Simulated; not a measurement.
**The stack of H-CC-F chair under F-CC-F chair, upper layer turned by 180° between two gates**

Wanted: Fermi level and gate voltage of the stack of H-CC-F chair under F-CC-F chair, upper layer turned by 180° as it is charged.

Method: plane-wave DFT, PBE-D3(BJ), built-in PAW.

## Step 1: Starting point

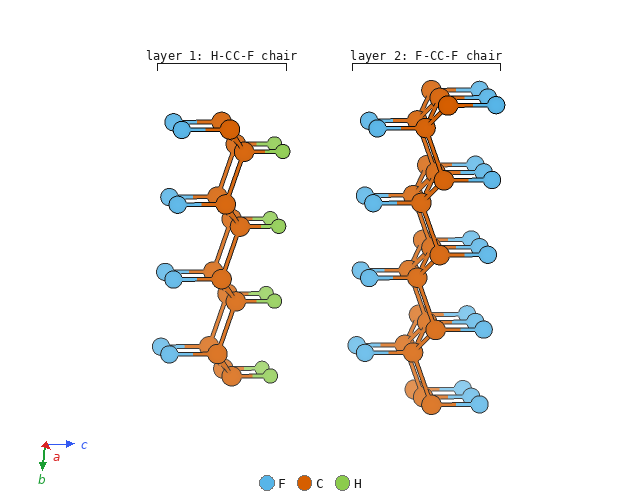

Start, viewed from the side, with the c axis across the page; fluorine blue, carbon orange, hydrogen green. 2×4×1 cells are drawn. Some periodic images of atoms are drawn too.

The cell holds 8 atoms: 3 F, 4 C and 1 H. Cell: a = 2.508 Å, b = 2.508 Å, c = 26.573 Å, α = 90.0°, β = 90.0°, γ = 120.0°. Regions: layer 1: H-CC-F chair, 4 atoms (1 F, 2 C and 1 H); layer 2: F-CC-F chair, 4 atoms (2 F and 2 C). Vacuum lies along c.

## Step 2: Relaxing the slab

The starting cell is a guess, so the in-plane lattice and the atoms are relaxed first, with the slab cut off from its images along the normal. The program lengthens the vector along the normal by itself, so c and the volume that it reports differ from the typed ones.

Input file input.yaml:

```yaml
crystal:
  lattice:
    - [2.508, 0.0, 0.0]
    - [-1.254, 2.1719917127, 0.0]
    - [0.0, 0.0, 26.5733333333]
  atoms:
    - { symbol: F, position: [0.6666666667, 0.3333333333, 0.3386853989] }
    - { symbol: C, position: [0.6666666667, 0.3333333333, 0.3887355745] }
    - { symbol: C, position: [0.3333333333, 0.6666666667, 0.4078023081] }
    - { symbol: H, position: [0.3333333333, 0.6666666667, 0.4480682388] }
    - { symbol: F, position: [0.6666666667, 0.3333333333, 0.5421475163] }
    - { symbol: C, position: [0.6666666667, 0.3333333333, 0.5921976919] }
    - { symbol: C, position: [0.0, 0.0, 0.6112644255] }
    - { symbol: F, position: [0.0, 0.0, 0.6613146011] }
  periodic: [true, true, false]
kpoints:
  mp_grid: { grid: [18, 18, 1] }
hamiltonian:
  xc: pbe
  dispersion: d3bj
scf:
  occupations: { method: fermi_dirac, width: 0.05 }
  convergence: { dr2_threshold: 1.0e-09 }
relax:
  f_tol: 0.004
  max_steps: 90
  cell: {}
output:
  write_potential: true
  write_density: true
  volumetric_format: npy
```

Run with:

```
dft run input.yaml --threads 4 --pin off --max-ram 6144MiB --backend cpu --events-out ev --progress --plain --runs-dir out
```

Numbers of over 12 decimals in the logs are rounded to 6 here.

Output:

```text
Warning: crystal.periodic: the lattice vector that does not repeat stood 0.000° off the slab's normal, 26.573 Å along it as the deck builds it. The run solves the slab on a vector along the normal, 40.947 Å long, with every atom where it was (on the deck's vector they left 18.00 Å outside them, and the widest stretch free of ions among them is 2.50 Å). A fractional position that the run reports is one of the run's ce [...]
Warning: relax.cell: scf.convergence.dr2_threshold = 1e-9 eV is looser than the 2.31905090014e-10 eV advised for a relaxation that steers and ends on the stress (1e-10 eV for each atom of the cell: 8, times the square of relax.cell.stress_2d_tol = 0.05 N/m over 18.6 Å (the atoms' height at the walk's start and 5 Å past either face), 2.692e-2 GPa, over a crystal's default 0.05). What an SCF threshold leaves in a stress goes as its square root, and in the free energy as the threshold itself, and one threshold admits the most on a small cell: [figures from the program's tests cut] Set scf.convergence.dr2_threshold to 2.31905090014e-10 eV or tighter. [rest of the remark cut]
crystal.periodic: the lattice vector that does not repeat stood 0.000° off the slab's normal, 26.573 Å along it as the deck builds it. The run solves the slab on a vector along the normal, 40.947 Å long, with every atom where it was (on the deck's vector they left 18.00 Å outside them, and the widest stretch free of ions among them is 2.50 Å). A fractional position that the run reports is one of the run's cell, which [...]
Engine: dft, aarch64-unknown-linux-gnu
Pseudopotentials: kind: paw
Pseudopotential: F, paw, valence charge 7, recommended cutoff 420 eV (normal), F.paw
Pseudopotential: C, paw, valence charge 4, recommended cutoff 420 eV (normal), C.paw
Pseudopotential: H, paw, valence charge 1, recommended cutoff 420 eV (normal), H.paw
Functional definition: PBE
  parameter kappa = 0.804
  parameter beta = 0.066725
  exchange = pbe_x(kappa = kappa, mu = beta*pi^2/3)
  correlation = pbe_c(beta = beta)
Crystal: 8 atoms, lattice volume = 223.051 Å³
Basis set: ecut = 420 eV, 4343 PW (Γ), exchange–correlation on 36×36×576 points (8 copies of the dense FFT grid, shifted against one another)
Bands: 27, of which v1, the nominal top of the filled ones, is band 19 counted from 1 (18 counted from 0)
Symmetry: 6 space group operations
Space group: P3m1 (ITA 156), of the structure as read, at distance tolerance 6.1e-5 Å
k-points: 37 of 324 (time reversal used)
Non-local potential: F, projectors of the file, l = 0: 2, l = 1: 2, l = 2: 1
Non-local potential: C, projectors of the file, l = 0: 2, l = 1: 2, l = 2: 1
Non-local potential: H, projectors of the file, l = 0: 2, l = 1: 1
PAW form: soft (Blöchl's): semilocal exchange-correlation on the pseudo side does not see the compensation charge
PAW one-centre angular grid: F, 110 points (default); XC on 64 Gauss nodes
PAW one-centre angular grid: C, 110 points (default); XC on 64 Gauss nodes
PAW one-centre angular grid: H, 110 points (default); XC on 64 Gauss nodes
Initial density: superposition of atomic densities (neutral atoms: chi_scale 0, normalization atom), corrected by the library's trained network
Initial wavefunctions: pseudopotential atomic-orbital guess
Functional: x = pbe(κ = 0.804, μ = 0.219515), c = pbe(β = 0.066725)
SCF iter   1: F=—  HF=-3441.919533 eV  |F-HF|=—  |Δ(HF+E_count)|=         —  Δρ=5.03e-3  dr2=2.71e-1  ethr=1.77e-3  ⟨swp⟩=12.1  Hψ=8018  notcnv=0  defer=25
preconditioner: auto → Resta (q_TF=auto, 2.031 Å⁻¹)  ε∞=1.7  [insulator: Δε(μ)=2.368 eV  Ē_g=18.924 eV  σ=0.050 eV  W_gap=1.00  n_scr=26 (ndim 8)  ℏωp=15.3 eV  f_vac=0.725  D(μ)=0.00/eV (n_scr^D=0)  ε∞_Penn≈1.7  vacuum switching on, ρ_ref=2.6e-2 e/Å³]
SCF iter   2: F=—  HF=-3441.849266 eV  |F-HF|=—  |Δ(HF+E_count)|=   7.03e-2  Δρ=5.22e-3  dr2=7.30e-2  ethr=7.13e-4  ⟨swp⟩=4.7  Hψ=2211  notcnv=0  defer=91
preconditioner: auto → LDOS  [metal: Δε(μ)=0.101 eV  Ē_g=16.500 eV  σ=0.050 eV  W_gap=0.38  n_scr=26 (ndim 8)  ℏωp=14.5 eV  f_vac=0.726  D(μ)=0.24/eV (n_scr^D=4)  β→1.0]
SCF iter   3: F=—  HF=-3441.841315 eV  |F-HF|=—  |Δ(HF+E_count)|=   7.95e-3  Δρ=1.52e-3  dr2=3.40e-2  ethr=1.92e-4  ⟨swp⟩=3.9  Hψ=2388  notcnv=0  defer=91
SCF iter   4: F=—  HF=-3441.840179 eV  |F-HF|=—  |Δ(HF+E_count)|=   1.14e-3  Δρ=2.30e-3  dr2=2.84e-2  ethr=8.96e-5  ⟨swp⟩=4.3  Hψ=2027  notcnv=0  defer=91
SCF iter   5: F=—  HF=-3441.836265 eV  |F-HF|=—  |Δ(HF+E_count)|=   3.91e-3  Δρ=9.58e-4  dr2=1.99e-2  ethr=7.48e-5  ⟨swp⟩=2.9  Hψ=1750  notcnv=0  defer=95
SCF iter   6: F=—  HF=-3441.835004 eV  |F-HF|=—  |Δ(HF+E_count)|=   1.26e-3  Δρ=3.42e-4  dr2=2.24e-3  ethr=5.24e-5  ⟨swp⟩=2.4  Hψ=1194  notcnv=0  defer=95
SCF iter   7: F=—  HF=-3441.835009 eV  |F-HF|=—  |Δ(HF+E_count)|=   5.05e-6  Δρ=2.23e-4  dr2=9.19e-4  ethr=5.89e-6  ⟨swp⟩=2.6  Hψ=1933  notcnv=0  defer=93
SCF iter   8: F=—  HF=-3441.834963 eV  |F-HF|=—  |Δ(HF+E_count)|=   4.61e-5  Δρ=1.37e-4  dr2=4.48e-4  ethr=2.42e-6  ⟨swp⟩=1.8  Hψ=1101  notcnv=0  defer=93
SCF iter   9: F=—  HF=-3441.834921 eV  |F-HF|=—  |Δ(HF+E_count)|=   4.14e-5  Δρ=2.34e-5  dr2=1.22e-6  ethr=1.18e-6  ⟨swp⟩=1.7  Hψ=1127  notcnv=0  defer=93
SCF iter  10: F=—  HF=-3441.835042 eV  |F-HF|=—  |Δ(HF+E_count)|=   1.21e-4  Δρ=3.70e-5  dr2=2.47e-6  ethr=3.22e-9  ⟨swp⟩=3.8  Hψ=2421  notcnv=0  defer=93
SCF iter  11: F=—  HF=-3441.835042 eV  |F-HF|=—  |Δ(HF+E_count)|=   4.95e-7  Δρ=7.51e-6  dr2=6.19e-7  ethr=3.22e-9  ⟨swp⟩=2.8  Hψ=1771  notcnv=0  defer=93
SCF iter  12: F=—  HF=-3441.835042 eV  |F-HF|=—  |Δ(HF+E_count)|=  5.49e-10  Δρ=2.02e-6  dr2=1.99e-8  ethr=1.63e-9  ⟨swp⟩=1.9  Hψ=1287  notcnv=0  defer=93
SCF iter  13: F=—  HF=-3441.835042 eV  |F-HF|=—  |Δ(HF+E_count)|=   2.70e-8  Δρ=1.83e-6  dr2=4.81e-9  ethr=5.25e-11  ⟨swp⟩=3.2  Hψ=2078  notcnv=0  defer=93
SCF iter  14: F=-3441.835042 eV  HF=-3441.835042 eV  |F-HF|=4.60e-10  |Δ(HF+E_count)|=  1.53e-10  Δρ=3.05e-7  dr2=5.04e-10  ethr=2.63e-12  ⟨swp⟩=10.1  Hψ=8259  notcnv=0
SCF 1 converged in 14 iterations: F = -3441.835042 eV  dr2 = 5.04e-10
  greatest PAW one-centre occupation: 0.935 electrons in one spin orbital (limit 2), on the F atom at site 0 (counted from 0), in its partial waves of l = 0
relax step   1: F+E_penalty+E_count = -3441.83504185 eV  Δ(F+E_penalty+E_count) = +0.000e0 eV  max|allowed force component| = 1.944e0 eV/Å  Δτ_max = 0.0000 Å  P = +17.580 N/m  Ω = 223.051 Å³  fix = [c, alpha, beta]  reactions: c +0.000 N/m  (14 SCF iters, accepted)
Crystal: 8 atoms, lattice volume = 231.931 Å³
[...]
relax step   7: F+E_penalty+E_count = -3442.13153012 eV  Δ(F+E_penalty+E_count) = -3.410e-2 eV  max|allowed force component| = 5.458e-3 eV/Å  Δτ_max = 0.0000 Å  P = +1.226 N/m  Ω = 235.149 Å³  fix = [c, alpha, beta]  reactions: c +0.000 N/m  stress off target by 1.23e0 N/m on what of the cell is left free  SCF on the basis re-selected at this cell (its energy is not comparable with the rows above)  (7 SCF iters)
relax step   8: F+E_penalty+E_count = -3442.13077214 eV  Δ(F+E_penalty+E_count) = +7.580e-4 eV  max|allowed force component| = 2.022e-2 eV/Å  Δτ_max = 0.0021 Å  P = +0.183 N/m  Ω = 236.037 Å³  energy of the carried Pulay correction = -1.698e-3 eV  fix = [c, alpha, beta]  reactions: c +0.000 N/m  (7 SCF iters, accepted)
relax step   9: F+E_penalty+E_count = -3442.13048748 eV  Δ(F+E_penalty+E_count) = +2.847e-4 eV  max|allowed force component| = 7.265e-4 eV/Å  Δτ_max = 0.0005 Å  P = -0.007 N/m  Ω = 236.198 Å³  energy of the carried Pulay correction = -2.012e-3 eV  fix = [c, alpha, beta]  reactions: c -0.000 N/m  (6 SCF iters, accepted)
relax step  10: F+E_penalty+E_count = -3442.13049909 eV  Δ(F+E_penalty+E_count) = -1.161e-5 eV  max|allowed force component| = 3.022e-4 eV/Å  Δτ_max = 0.0010 Å  P = -0.001 N/m  Ω = 236.193 Å³  energy of the carried Pulay correction = -2.001e-3 eV  fix = [c, alpha, beta]  reactions: c -0.000 N/m  (6 SCF iters, accepted)
iter 1 solved again at ethr=3.84e-7 eV; its pass at ethr=3.10e-3 eV (dr2=1.46e-4 eV) is discarded
SCF iter   1: F=—  HF=-3442.132099 eV  |F-HF|=—  |Δ(HF+E_count)|=         —  Δρ=4.12e-5  dr2=3.71e-7  ethr=3.84e-7  ⟨swp⟩=5.5  Hψ=12230  notcnv=0
preconditioner: auto → LDOS  [metal: Δε(μ)=0.091 eV  Ē_g=17.641 eV  σ=0.050 eV  W_gap=0.40  n_scr=26 (ndim 8)  ℏωp=14.8 eV  f_vac=0.728  D(μ)=0.33/eV (n_scr^D=6)  β→1.0]
SCF iter   2: F=—  HF=-3442.132485 eV  |F-HF|=—  |Δ(HF+E_count)|=   3.86e-4  Δρ=1.31e-5  dr2=2.15e-7  ethr=9.75e-10  ⟨swp⟩=4.2  Hψ=3169  notcnv=0  defer=1
SCF iter   3: F=—  HF=-3442.132481 eV  |F-HF|=—  |Δ(HF+E_count)|=   4.06e-6  Δρ=4.82e-6  dr2=2.76e-8  ethr=5.66e-10  ⟨swp⟩=2.1  Hψ=1737  notcnv=0  defer=1
SCF iter   4: F=—  HF=-3442.132485 eV  |F-HF|=—  |Δ(HF+E_count)|=   3.38e-6  Δρ=7.51e-7  dr2=1.23e-9  ethr=7.26e-11  ⟨swp⟩=3.5  Hψ=2281  notcnv=0  defer=1
iter 5 met the thresholds in force, and the SCF goes on: an eigenvalue changes by 10.16 meV, over its tolerance of 1.09 meV (output.eigenvalues, Limitations)
SCF iter   5: F=-3442.132485 eV  HF=-3442.132485 eV  |F-HF|=1.21e-7  |Δ(HF+E_count)|=   4.53e-7  Δρ=2.05e-7  dr2=9.19e-11  ethr=2.63e-12  ⟨swp⟩=19.2  Hψ=9202  notcnv=0
iter 6 met the thresholds in force, and the SCF goes on: an eigenvalue changes by 1.33 meV, over its tolerance of 1.02 meV (output.eigenvalues, Limitations)
SCF iter   6: F=-3442.132485 eV  HF=-3442.132485 eV  |F-HF|=1.77e-8  |Δ(HF+E_count)|=   1.03e-7  Δρ=5.74e-8  dr2=4.80e-12  ethr=1.00e-12  ⟨swp⟩=10.7  Hψ=6916  notcnv=0
Mixer restart at iter 6: flushing history
SCF iter   7: F=-3442.132485 eV  HF=-3442.132485 eV  |F-HF|=1.88e-10  |Δ(HF+E_count)|=   1.75e-8  Δρ=8.45e-8  dr2=2.57e-10  ethr=1.00e-12  ⟨swp⟩=9.7  Hψ=6883  notcnv=0
SCF 11 converged in 7 iterations: F = -3442.132485 eV  dr2 = 2.57e-10
relax step  11: F+E_penalty+E_count = -3442.13248532 eV  Δ(F+E_penalty+E_count) = -1.986e-3 eV  max|allowed force component| = 6.773e-4 eV/Å  Δτ_max = 0.0000 Å  P = +0.028 N/m  Ω = 236.193 Å³  fix = [c, alpha, beta]  reactions: c +0.000 N/m  stress off target by 2.81e-2 N/m on what of the cell is left free  SCF on the basis re-selected at this cell (its energy is not comparable with the rows above)  (7 SCF iters)
basis re-selected at this cell: Δ(F+E_penalty+E_count) = -1.986e-3 eV, ΔP = +0.029 N/m vs the last step (what re-selecting the basis moved, of the pressure what is left beyond the Pulay correction that the steps carried, after the strain that the cell walked since its last selection, with what the two solves' SCF thresholds leave and, on support functions, any second-order correction that the steps lacked; it is no m [...]
WARN: The output density's exchange-correlation potential varies sharply where the density is thin. Do not read a vacuum level from v_tot or v_xc, or from such a field of the output density. On a cell that repeats whose density bears no net charge and no dipole along the vacuum's axis use v_es (v_loc + v_h of the components); under efield.dipole_correction with no amplitude use v_es + v_field, which holds any externa [...]
SCF converged after 7 iterations
an eigenvalue changed by more than its tolerance at an iteration that met the thresholds in force, so the SCF went on 2 times, its first undamped step at iteration 6: the last check found none over its tolerance
Free energy (F): -3442.132485 eV
Harris-Foulkes:  -3442.132485 eV  (|F-HF|=1.88e-10)
Internal energy: -3442.129871 eV  (E = F + TS)
E sigma→0 (E₀):  -3442.131178 eV
Entropy (-TS):   -0.002614 eV (-0.327 meV/atom)
Fermi energy:    -6.436626 eV
--- Per-component energies (eV) ---
  E_band       = -668.270901
  E_kinetic    = 993.201912
  E_local      = -151622.299235  (includes V_loc(G=0)·N_el)
  E_nonlocal   = 327.757064
  E_hartree    = 75205.892969
  E_xc         = -438.803148
  E_vxc        = -554.511446  (∫ρ·V_xc dr)
  E_paw        = -997.957036  (= ΣΔE_a)
  E_vpaw       = -224.210021  (= ΣTr[D̂ρ^β])
  E_aug_tail   = 0.004784  (compensation charges beyond the density's cutoff)
  E_ewald      = 73090.713142
  E_disp       = -0.640324  (pairwise vdW)
  E_smearing   = -0.002614  (= −TS)
  E_closure    = -0.000000  (closes the sum)
  Σ components = -3442.132485   (vs F -3442.132485, Δ=0.00e0)
--- Forces (eV/Å), atoms counted from 1 ---
  atom   1  F     -0.00000000    -0.00000000    -0.00027247
  atom   2  C      0.00000000     0.00000000    -0.00003944
  atom   3  C      0.00000000    -0.00000000     0.00067723
  atom   4  H      0.00000000     0.00000000    -0.00027108
  atom   5  F      0.00000000     0.00000000    -0.00011080
  atom   6  C      0.00000000    -0.00000000    -0.00016716
  atom   7  C      0.00000000     0.00000000     0.00028829
  atom   8  F     -0.00000000    -0.00000000    -0.00010483
  max |Σ_I F_I| component: 2.57e-7 eV/Å
--- 2D stress c σ (N/m, compression-positive) ---
        0.028112      -0.000000      -0.000000
        0.000000       0.028112       0.000000
       -0.000000       0.000000       0.000000
  P = ½ c Tr σ = 0.0281 N/m
--- Band table (eV; the first three rows and the last of 37) ---
  k-point 0: bands = [... 15 lower, -9.5507, -9.5507, -6.5552, -6.4209, -6.4209, -2.2637, -2.2224, -2.2224, ... 4 higher]
  k-point 1: bands = [... 15 lower, -9.6977, -9.6100, -6.6686, -6.5119, -6.3785, -2.2475, -2.1185, -2.0080, ... 4 higher]
  k-point 2: bands = [... 15 lower, -10.0145, -9.7816, -7.2654, -6.7433, -5.9689, -2.1887, -1.8625, -1.6015, ... 4 higher]
  k-point 36: bands = [... 15 lower, -12.4905, -12.2813, -9.7446, -8.8509, -0.9427, -0.7839, 1.2865, 1.7935, ... 4 higher]
  the weakly bound empty levels are not read free of the cell's end (no_gap_told)
--- Relaxed structure (9 steps of the walk, 9 accepted, 2 SCFs on fresh bases) ---
  F+E_penalty+E_count = -3442.13248532 eV   max|allowed force component| = 6.773e-4 eV/Å   (the final SCF, on the basis selected at the relaxed cell)
  cell:  # Å, volume = 236.1927 Å³
    - [2.580825, 0.0, 0]
    - [-1.290413, 2.235060, 0]
    - [0, 0, 40.946667]
  atoms:
    - { symbol: F, position: [0.666667, 0.333333, 0.220164] }
    - { symbol: C, position: [0.666667, 0.333333, 0.253704] }
    - { symbol: C, position: [0.333333, 0.666667, 0.265349] }
    - { symbol: H, position: [0.333333, 0.666667, 0.292270] }
    - { symbol: F, position: [0.666667, 0.333333, 0.349936] }
    - { symbol: C, position: [0.666667, 0.333333, 0.383568] }
    - { symbol: C, position: [1.3766284126376801e-17, -9.251858538489107e-17, 0.395510] }
    - { symbol: F, position: [1.6958282660461867e-17, -9.251858538489107e-17, 0.429047] }
```

Wall time 63 s (4 threads of Arm Neoverse V2, shared host); peak memory 0.61 GiB; 4.1 min of CPU time.

Step by step:

```csv
step,energy less that of the first step (eV),largest force component (eV/Å),volume (Å³)
1,0.0000,1.9436,223.05
2,-0.2270,0.9270,231.93
3,-0.2616,0.2619,234.78
4,-0.2618,0.0396,235.41
5,-0.2622,0.0246,235.22
6,-0.2624,0.0028,235.15
7*,-0.2965,0.0055,235.15
8,-0.2957,0.0202,236.04
9,-0.2954,0.0007,236.20
10,-0.2955,0.0003,236.19
11*,-0.2974,0.0007,236.19
```

Relaxation steps marked * repeat the geometry before them on a plane-wave basis chosen anew for their cell, so energy and pressure can jump there.

Forces are held to the 6 operations that the run works with; a distortion that breaks them can't arise in this run.

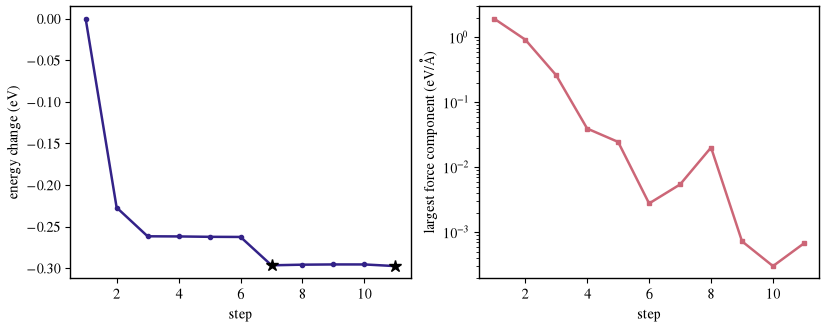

Energy and largest force along the relaxation. Stars mark steps on a basis chosen anew.

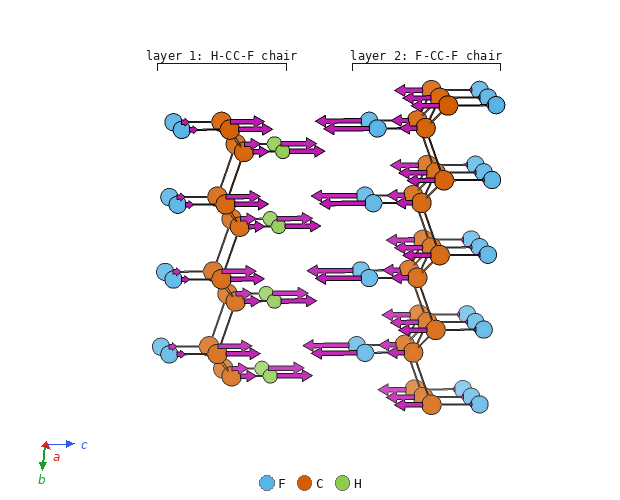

Displacements in the relaxation, exaggerated, measured against the changing cell; the longest in the cell stands for 0.08 Å. 2×4×1 cells are drawn. Some periodic images of atoms are drawn too.

```csv
cell as run,before,after,change
a (Å),2.508,2.581,+2.9 %
b (Å),2.508,2.581,+2.9 %
```

The atoms that moved most (Å, along periodic axes as changes of fractional coordinates times the final cell, across vacuum about the mean position):

```csv
atom,dx,dy,dz,length
F5,0.000,0.000,-0.078,0.078
H4,0.000,0.000,0.061,0.061
C2,0.000,0.000,0.058,0.058
C7,0.000,0.000,-0.049,0.049
C6,0.000,0.000,-0.031,0.031
C3,0.000,0.000,0.029,0.029
F1,0.000,0.000,0.015,0.015
F8,0.000,0.000,-0.005,0.005
```

This step gave:

* energy at zero smearing: -3442.1312 eV

The lattice constant a goes from 2.508 to 2.581 Å.

(Part 1 of 4 ends here.)

[Logs are printed without paths, hosts, clocks, repeated set-up lines and the standing remarks that a program may print on its own settings, such as how far it seeks lower states.]

[Hosts, paths, dates, database ids (printed as entryN), source tags and the programs' standing remarks are cut or masked in the printed files.]

[Maps of the electrostatic potential energy from the program leave out the sawtooth potential of an applied field or a dipole correction, so their vacuum need not be flat; planar profiles and work functions include it.]
